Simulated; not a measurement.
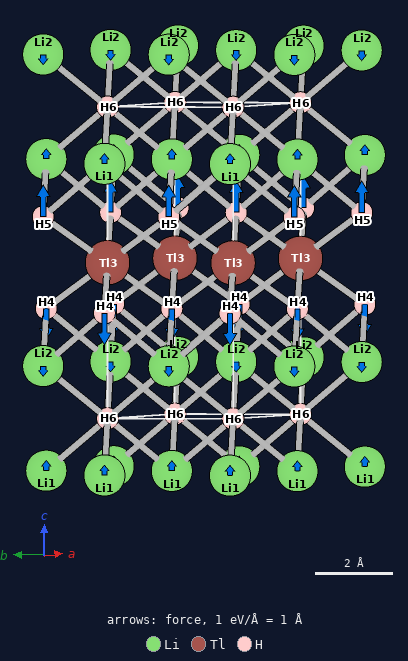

Starting geometry of solid Li$_{2}$TlH$_{3}$ (built on the Sn2GeTe3-164 type type) with the computed forces as blue arrows. A ball-and-stick model of the cell of the calculation, seen from a free direction.

Theory: DFT, PBEsol, plane waves, PAW.

Input
```yaml
crystal:
  lattice:
    - [3.30429818, 0.0, 0.0]
    - [-1.65214909, 2.86160616, 0.0]
    - [0.0, 0.0, 8.19926091]
  atoms:
    - { symbol: Li, position: [0.33333333, 0.66666667, 0.827135] }
    - { symbol: Li, position: [0.66666667, 0.33333333, 0.172865] }
    - { symbol: Tl, position: [0.0, 0.0, 0.5] }
    - { symbol: H, position: [0.33333333, 0.66666667, 0.348092] }
    - { symbol: H, position: [0.66666667, 0.33333333, 0.651908] }
    - { symbol: H, position: [0.0, 0.0, 0.0] }
kpoints:
  mp_grid: { grid: [9, 9, 4] }
hamiltonian:
  xc: pbesol
scf:
  occupations: { method: fermi_dirac, width: 0.03 }
relax:
  f_tol: 0.01
  cell: {}
  max_steps: 120
```

Command:
```bash
dft run input.yaml --threads 2 --pin off --max-ram 20275MiB --backend cpu --events-out ev --progress --plain --runs-dir out
```

Question: What follows when this structure is relaxed?

Answer: It isn't relaxed: the largest force vector, on H atoms, is 0.86 eV/Å. The atoms end up moving mostly along the starting forces (cosine between the two patterns 1.00). The energy falls by 159 meV per atom in 6 accepted moves (7 points after the start). Largest force component: 0.86 eV/Å at the start, 0.00019 eV/Å at the end. Pressure: 1.48 GPa at the start and −0.03 GPa at the end. The SCF was repeated once at an unchanged geometry on a basis and grid sized afresh for the cell, which shifted the energy by 0.4 meV per atom at most. The largest moves relative to the cell, 0.76 Å, are those of H4 and H5. H4 goes along −c. Largest moves by element: H 0.76 Å, Li 0.30 Å. Tl stays in place. The volume changes by −8.8 %, with a = b 3.304 → 3.143 Å (−4.9 %), c 8.199 → 8.260 Å (+0.7 %). Near-neighbour distances that change, for instance: Tl3–H4 2.278 → 2.708 Å, Li1–H5 2.388 → 2.069 Å, Li1–H6 2.377 → 2.135 Å. The space group stays P-3m1 (No. 164).

Run time: the PBEsol relaxation behind this (6 atoms in its input) took 8 s of wall time on 2 threads of AMD EPYC 7R13 (Zen 3), with a peak memory of 0.6 GiB. The host was shared, so the time is rough. The program was a development build.
